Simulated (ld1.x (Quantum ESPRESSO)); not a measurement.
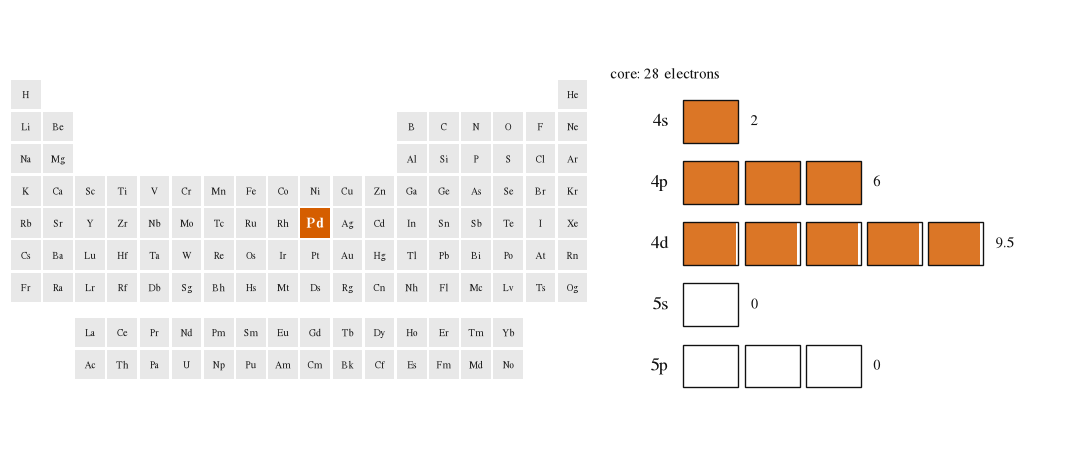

Left, the place of palladium in the periodic table; right, the valence shells of the reference configuration: a box for each of the 2l + 1 orbitals, shaded by the share of the shell that is filled, with the electron count at the right.

# Pd: pseudopotential generation (part 1 of 2)

Palladium (Pd, Z = 46), core [Ar] 3d10, reference valence 4s2 4p6 4d9.5 5s0 5p0 (an ion of charge +0.5), valence charge 18. Computed at this level: RRKJ potential, PBE, scalar-relativistic, made with ld1.x (Quantum ESPRESSO) 7.5.

Input file:
```
 &input
   title='Pd', zed=46., rel=1, dft='PBE', iswitch=3,
   config='[Kr] 4d9.5 5s0 5p0',
   nld=3, rlderiv=1.95, eminld=-9.0, emaxld=5.0, deld=0.04
 /
 &inputp
   pseudotype=2, tm=.false., rho0=0.005, lloc=-2, rcloc=1.35,
   nlcc=.true., new_core_ps=.true., rcore=0.90,
   file_pseudopw='Pd.UPF', file_wfcaegen='ae.wfc', file_wfcncgen='nc.wfc', file_beta='beta', file_chi='chi'
 /
3
4S  1  0   2.00   0.00  1.00  1.00  0.0
4P  2  1   6.00   0.00  1.80  1.80  0.0
4D  3  2   9.50   0.00  1.50  1.50  0.0
 &test
   configts(1)='4s2 4p6 4d9.5 5s0 5p0'
 /
```

Input of the test run:
```
 &input
   title='Pd', zed=46., rel=1, dft='PBE', iswitch=2,
   config='[Kr] 4d9.5 5s0 5p0'
 /
 &test
   file_pseudo='Pd.UPF', nconf=8,
   configts(1)='4s2 4p6 4d9.5 5s0 5p0',
   configts(2)='4s2 4p6 4d10 5s0 5p0',
   configts(3)='4s2 4p6 4d9 5s0 5p0',
   configts(4)='4s2 4p6 4d8 5s0 5p0',
   configts(5)='4s2 4p6 4d7 5s0 5p0',
   configts(6)='4s2 4p5 4d10 5s0 5p0',
   configts(7)='4s2 4p6 4d6 5s0 5p0',
   configts(8)='4s2 4p6 4d8 5s1 5p0'
 /
```

Hardware: 1 CPU thread, shared host.

Run as:
```bash
ld1.x < Pd.in > Pd.out
```

Log:
```
     Program LD1 v.7.5
     --------------------------- All-electron run ----------------------------

     Pd
     scalar relativistic calculation

     atomic number is 46.00
     dft =PBE   lsd =0 sic =0 latt =0  beta=0.20 tr2=1.0E-14
     Exchange-correlation= PBE
                           (   1   4   3   4   0   0   0)
     mesh =1235 r(mesh) =  99.12271 a.u. xmin = -7.00 dx = 0.01250
     1 Ry =  13.60569312 eV, c = 137.03599908

     n l     nl                  e(Ry)          e(Ha)          e(eV)
     1 0     1S 1( 2.00)     -1776.5835      -888.2918    -24171.6500
     2 0     2S 1( 2.00)      -259.7118      -129.8559     -3533.5593
     2 1     2P 1( 6.00)      -232.8802      -116.4401     -3168.4963
     3 0     3S 1( 2.00)       -47.1395       -23.5697      -641.3653
     3 1     3P 1( 6.00)       -38.3200       -19.1600      -521.3707
     4 0     4S 1( 2.00)        -6.6616        -3.3308       -90.6358
     4 1     4P 1( 6.00)        -4.1507        -2.0753       -56.4727
     3 2     3D 1(10.00)       -24.3140       -12.1570      -330.8091
     4 2     4D 1( 9.50)        -0.6621        -0.3310        -9.0081
     5 0     5S 1( 0.00)        -0.5115        -0.2557        -6.9592
     5 1     5P 1( 0.00)        -0.2181        -0.1090        -2.9669

     final scf error:  3.3E-15 reached in  27 iterations

     Etot =  -10091.550850 Ry,   -5045.775425 Ha, -137302.543995 eV

     Ekin =   10467.555853 Ry,    5233.777927 Ha,  142418.352690 eV
     Encl =  -24368.871067 Ry,  -12184.435534 Ha, -331555.381498 eV
     Eh   =    4097.290037 Ry,    2048.645019 Ha,   55746.470884 eV
     Exc  =    -287.525673 Ry,    -143.762836 Ha,   -3911.986071 eV

     normalization and overlap integrals

     s(1S/1S) =  1.000000  <r> =   0.0319  <r2> =    0.0014  r(max) =   0.0207
     s(2S/2S) =  1.000000  <r> =   0.1383  <r2> =    0.0226  r(max) =   0.1175
     s(2P/2P) =  1.000000  <r> =   0.1206  <r2> =    0.0178  r(max) =   0.0938
     s(3S/3S) =  1.000000  <r> =   0.3793  <r2> =    0.1646  r(max) =   0.3401
     s(3P/3P) =  1.000000  <r> =   0.3787  <r2> =    0.1666  r(max) =   0.3358
     s(4S/4S) =  1.000000  <r> =   0.9464  <r2> =    1.0158  r(max) =   0.8469
     s(4P/4P) =  1.000000  <r> =   1.0428  <r2> =    1.2487  r(max) =   0.9129
     s(3D/3D) =  1.000000  <r> =   0.3576  <r2> =    0.1526  r(max) =   0.2819
     s(4D/4D) =  1.000000  <r> =   1.5180  <r2> =    2.8790  r(max) =   1.1012
     s(5S/5S) =  1.000000  <r> =   3.1206  <r2> =   11.2161  r(max) =   2.5443
     s(5P/5P) =  1.000000  <r> =   4.4281  <r2> =   22.9197  r(max) =   3.5214

     ------------------------ End of All-electron run ------------------------

     --------------------- Generating NC pseudopotential ---------------------

      Generating local potential from pseudized AE potential:
      Matching radius rcloc =   1.3500
      Enforcing V''(0)=0 (lloc=-2)

      Local pseudo, rcloc= 1.345 Estimated cut-off energy=    17.85 Ry

      Computing core charge for nlcc:

       r > 0.90 : true rho core
      Core charge pseudized with two Bessel functions
      Integrated core pseudo-charge :   4.25

      Wfc   4S  rcut= 0.996  Estimated cut-off energy=       48.23 Ry
      Using 4 Bessel functions for this wfc, rho(0) = 0.005
      This function has    0 nodes for 0 < r <    0.996

      Wfc   4P  rcut= 1.815  Estimated cut-off energy=       56.32 Ry
      This function has    0 nodes for 0 < r <    1.815

      Wfc   4D  rcut= 1.486  Estimated cut-off energy=      105.39 Ry
      This function has    0 nodes for 0 < r <    1.486

     ------------------- End of pseudopotential generation -------------------

     --------------------------- All-electron run ----------------------------

     Pd
     scalar relativistic calculation

     atomic number is 46.00
     dft =PBE   lsd =0 sic =0 latt =0  beta=0.20 tr2=1.0E-14
     Exchange-correlation= PBE
                           (   1   4   3   4   0   0   0)
     mesh =1235 r(mesh) =  99.12271 a.u. xmin = -7.00 dx = 0.01250
     1 Ry =  13.60569312 eV, c = 137.03599908

     n l     nl                  e(Ry)          e(Ha)          e(eV)
     1 0     1S 1( 2.00)     -1776.5835      -888.2918    -24171.6500
     2 0     2S 1( 2.00)      -259.7118      -129.8559     -3533.5593
     2 1     2P 1( 6.00)      -232.8802      -116.4401     -3168.4963
     3 0     3S 1( 2.00)       -47.1395       -23.5697      -641.3653
     3 1     3P 1( 6.00)       -38.3200       -19.1600      -521.3707
     4 0     4S 1( 2.00)        -6.6616        -3.3308       -90.6358
     4 1     4P 1( 6.00)        -4.1507        -2.0753       -56.4727
     3 2     3D 1(10.00)       -24.3140       -12.1570      -330.8091
     4 2     4D 1( 9.50)        -0.6621        -0.3310        -9.0081
     5 0     5S 1( 0.00)        -0.5115        -0.2557        -6.9592
     5 1     5P 1( 0.00)        -0.2181        -0.1090        -2.9669

     final scf error:  3.3E-15 reached in  27 iterations

     Etot =  -10091.550850 Ry,   -5045.775425 Ha, -137302.543995 eV

     Ekin =   10467.555853 Ry,    5233.777927 Ha,  142418.352690 eV
     Encl =  -24368.871067 Ry,  -12184.435534 Ha, -331555.381498 eV
     Eh   =    4097.290037 Ry,    2048.645019 Ha,   55746.470884 eV
     Exc  =    -287.525673 Ry,    -143.762836 Ha,   -3911.986071 eV

     normalization and overlap integrals

     s(1S/1S) =  1.000000  <r> =   0.0319  <r2> =    0.0014  r(max) =   0.0207
     s(2S/2S) =  1.000000  <r> =   0.1383  <r2> =    0.0226  r(max) =   0.1175
     s(2P/2P) =  1.000000  <r> =   0.1206  <r2> =    0.0178  r(max) =   0.0938
     s(3S/3S) =  1.000000  <r> =   0.3793  <r2> =    0.1646  r(max) =   0.3401
     s(3P/3P) =  1.000000  <r> =   0.3787  <r2> =    0.1666  r(max) =   0.3358
     s(4S/4S) =  1.000000  <r> =   0.9464  <r2> =    1.0158  r(max) =   0.8469
     s(4P/4P) =  1.000000  <r> =   1.0428  <r2> =    1.2487  r(max) =   0.9129
     s(3D/3D) =  1.000000  <r> =   0.3576  <r2> =    0.1526  r(max) =   0.2819
     s(4D/4D) =  1.000000  <r> =   1.5180  <r2> =    2.8790  r(max) =   1.1012
     s(5S/5S) =  1.000000  <r> =   3.1206  <r2> =   11.2161  r(max) =   2.5443
     s(5P/5P) =  1.000000  <r> =   4.4281  <r2> =   22.9197  r(max) =   3.5214

     ------------------------ End of All-electron run ------------------------

     Computing logarithmic derivative in   1.94474

       Warning: n=2, l=0 expected 1 nodes, found 2
       Setting wfc to zero for this iteration
       (This warning will only be printed once per wavefunction)

     Computing logarithmic derivative in   1.94474
     Computing the partial wave expansion
     R is outside the sphere for l=    0 j= 0.00
     R is outside the sphere for l=    1 j= 0.00
     R is outside the sphere for l=    2 j= 0.00

     ---------------------- Testing the pseudopotential ----------------------

     Pd
     scalar relativistic calculation

     atomic number is 46.00   valence charge is 18.00
     dft =PBE   lsd =0 sic =0 latt =0  beta=0.20 tr2=1.0E-14
     mesh =1235 r(mesh) =  99.12271 xmin = -7.00 dx = 0.01250

     n l     nl             e AE (Ry)        e PS (Ry)    De AE-PS (Ry)
     1 0     4S   1( 2.00)       -6.66161       -6.66161       -0.00000
     2 1     4P   1( 6.00)       -4.15067       -4.15067       -0.00000
     3 2     4D   1( 9.50)       -0.66208       -0.66209        0.00000
     2 0     5S   1( 0.00)       -0.51149       -0.51149        0.00000
     3 1     5P   1( 0.00)       -0.21806       -0.22096        0.00289

     eps = 7.0E-16  iter =  4

     Etot =  -10091.550850 Ry,   -5045.775425 Ha, -137302.543995 eV
     Etotps =  -265.721170 Ry,    -132.860585 Ha,   -3615.320699 eV

     Ekin =      93.955416 Ry,      46.977708 Ha,    1278.328563 eV
     Encl =    -523.288080 Ry,    -261.644040 Ha,   -7119.697035 eV
     Ehrt =     218.124893 Ry,     109.062447 Ha,    2967.740363 eV
     Ecxc =     -37.463682 Ry,     -18.731841 Ha,    -509.719365 eV
     (Ecc =      -9.981794 Ry,      -4.990897 Ha,    -135.809221 eV)
     Epseu=     -17.049718 Ry,      -8.524859 Ha,    -231.973225 eV

     ---------------------- End of pseudopotential test ----------------------
```

Output of the test run (extracts):
```
     ---------------------- Testing the pseudopotential ----------------------

     Pd
     scalar relativistic calculation

     atomic number is 46.00   valence charge is 18.00
     dft =PBE   lsd =0 sic =0 latt =0  beta=0.20 tr2=1.0E-14
     mesh =1235 r(mesh) =  99.12271 xmin = -7.00 dx = 0.01250

     n l     nl             e AE (Ry)        e PS (Ry)    De AE-PS (Ry)
     1 0     4S   1( 2.00)       -6.66161       -6.66161       -0.00000
     2 1     4P   1( 6.00)       -4.15067       -4.15067       -0.00000
     3 2     4D   1( 9.50)       -0.66208       -0.66209        0.00000
     2 0     5S   1( 0.00)       -0.51149       -0.51149        0.00000
     3 1     5P   1( 0.00)       -0.21806       -0.22096        0.00289

     eps = 3.4E-16  iter = 16

     Etot =  -10091.550850 Ry,   -5045.775425 Ha, -137302.543995 eV
     Etotps =  -265.721170 Ry,    -132.860585 Ha,   -3615.320693 eV

     Ekin =      93.955417 Ry,      46.977708 Ha,    1278.328571 eV
     Encl =    -523.288081 Ry,    -261.644040 Ha,   -7119.697040 eV
     Ehrt =     218.124894 Ry,     109.062447 Ha,    2967.740367 eV
     Ecxc =     -37.463682 Ry,     -18.731841 Ha,    -509.719365 eV
     (Ecc =      -9.981794 Ry,      -4.990897 Ha,    -135.809221 eV)
     Epseu=     -17.049718 Ry,      -8.524859 Ha,    -231.973225 eV

     ---------------------- End of pseudopotential test ----------------------

     ---------------------- Testing the pseudopotential ----------------------

     Pd
     scalar relativistic calculation

     atomic number is 46.00   valence charge is 18.00
     dft =PBE   lsd =0 sic =0 latt =0  beta=0.20 tr2=1.0E-14
     mesh =1235 r(mesh) =  99.12271 xmin = -7.00 dx = 0.01250

     n l     nl             e AE (Ry)        e PS (Ry)    De AE-PS (Ry)
     1 0     4S   1( 2.00)       -6.27173       -6.27174        0.00001
     2 1     4P   1( 6.00)       -3.76303       -3.76315        0.00012
     3 2     4D   1(10.00)       -0.29749       -0.29746       -0.00003
     2 0     5S   1( 0.00)       -0.24415       -0.24415        0.00000
     3 1     5P   1( 0.00)       -0.02302       -0.02417        0.00115

     eps = 4.4E-16  iter = 14

     Etot =  -10091.788518 Ry,   -5045.894259 Ha, -137305.777636 eV
     Etotps =  -265.958809 Ry,    -132.979404 Ha,   -3618.553935 eV
     dEtot_ae =      -0.237668 Ry
     dEtot_ps =      -0.237639 Ry,   Delta E=      -0.000029 Ry

     Ekin =      94.335833 Ry,      47.167916 Ha,    1283.504391 eV
     Encl =    -530.346622 Ry,    -265.173311 Ha,   -7215.733390 eV
     Ehrt =     224.880857 Ry,     112.440429 Ha,    3059.659934 eV
     Ecxc =     -37.773135 Ry,     -18.886567 Ha,    -513.929679 eV
     (Ecc =      -9.981794 Ry,      -4.990897 Ha,    -135.809221 eV)
     Epseu=     -17.055742 Ry,      -8.527871 Ha,    -232.055191 eV

     ---------------------- End of pseudopotential test ----------------------

     ---------------------- Testing the pseudopotential ----------------------

     Pd
     scalar relativistic calculation

     atomic number is 46.00   valence charge is 18.00
     dft =PBE   lsd =0 sic =0 latt =0  beta=0.20 tr2=1.0E-14
     mesh =1235 r(mesh) =  99.12271 xmin = -7.00 dx = 0.01250

     n l     nl             e AE (Ry)        e PS (Ry)    De AE-PS (Ry)
     1 0     4S   1( 2.00)       -7.10592       -7.10589       -0.00003
     2 1     4P   1( 6.00)       -4.59111       -4.59103       -0.00008
     3 2     4D   1( 9.00)       -1.07411       -1.07418        0.00008
     2 0     5S   1( 0.00)       -0.81158       -0.81158        0.00000
     3 1     5P   1( 0.00)       -0.45944       -0.46437        0.00493

     eps = 4.8E-15  iter = 15

     Etot =  -10091.118567 Ry,   -5045.559283 Ha, -137296.662487 eV
     Etotps =  -265.288867 Ry,    -132.644433 Ha,   -3609.438907 eV
     dEtot_ae =       0.432283 Ry
     dEtot_ps =       0.432303 Ry,   Delta E=      -0.000020 Ry

     Ekin =      93.359014 Ry,      46.679507 Ha,    1270.214089 eV
     Encl =    -515.209215 Ry,    -257.604608 Ha,   -7009.778474 eV
     Ehrt =     210.664129 Ry,     105.332065 Ha,    2866.231491 eV
     Ecxc =     -37.086363 Ry,     -18.543181 Ha,    -504.585670 eV
     (Ecc =      -9.981794 Ry,      -4.990897 Ha,    -135.809221 eV)
     Epseu=     -17.016431 Ry,      -8.508216 Ha,    -231.520344 eV

     ---------------------- End of pseudopotential test ----------------------

     ---------------------- Testing the pseudopotential ----------------------

     Pd
     scalar relativistic calculation

     atomic number is 46.00   valence charge is 18.00
     dft =PBE   lsd =0 sic =0 latt =0  beta=0.20 tr2=1.0E-14
     mesh =1235 r(mesh) =  99.12271 xmin = -7.00 dx = 0.01250

     n l     nl             e AE (Ry)        e PS (Ry)    De AE-PS (Ry)
     1 0     4S   1( 2.00)       -8.12019       -8.11987       -0.00033
     2 1     4P   1( 6.00)       -5.59285       -5.59269       -0.00016
     3 2     4D   1( 8.00)       -2.00839       -2.00852        0.00012
     2 0     5S   1( 0.00)       -1.48819       -1.48819        0.00000
     3 1     5P   1( 0.00)       -1.03472       -1.04507        0.01035  !

     eps = 8.2E-15  iter = 15

     Etot =  -10089.588436 Ry,   -5044.794218 Ha, -137275.843995 eV
     Etotps =  -263.758534 Ry,    -131.879267 Ha,   -3588.617671 eV
     dEtot_ae =       1.962414 Ry
     dEtot_ps =       1.962636 Ry,   Delta E=      -0.000222 Ry

     Ekin =      91.517004 Ry,      45.758502 Ha,    1245.152271 eV
     Encl =    -496.662334 Ry,    -248.331167 Ha,   -6757.435296 eV
     Ehrt =     194.403934 Ry,      97.201967 Ha,    2645.000269 eV
     Ecxc =     -36.167281 Ry,     -18.083641 Ha,    -492.080932 eV
     (Ecc =      -9.981794 Ry,      -4.990897 Ha,    -135.809221 eV)
     Epseu=     -16.849857 Ry,      -8.424928 Ha,    -229.253983 eV

     ---------------------- End of pseudopotential test ----------------------
```

(Continued in part 2.) Outcome of the run: generated, with a ghost state; ld1.x warns of wrong node counts.

Timing: the calculation behind this needed 1.6 s of wall time on one thread (processor not recorded).
